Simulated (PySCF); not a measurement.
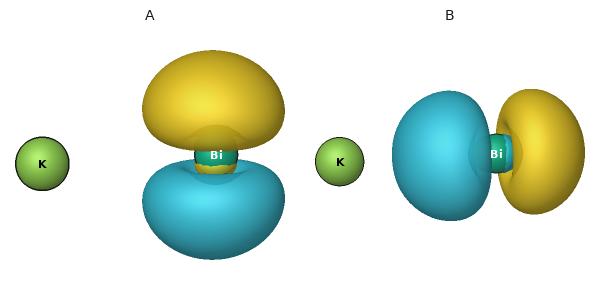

*KBi (charge +1, quartet). Two frontier α-spin orbitals, each drawn at the value that holds 80 % of its norm (yellow and cyan are the two phases), in no order; of a degenerate pair one member is drawn.*

Core potentials replace the inner electrons of Bi.

The calculation used PySCF, PBE0/def2-SVPD, non-relativistic Hamiltonian with scalar-relativistic core potentials where named, at a bond length of 3.916 Å.

### Label each orbital by symmetry, say whether it is occupied, and order them by energy.

Orbital B: σ, occupied in this spin, −10.24 eV; mainly on Bi (95 %).
Orbital A: π, occupied in this spin, −9.84 eV; almost wholly on Bi.
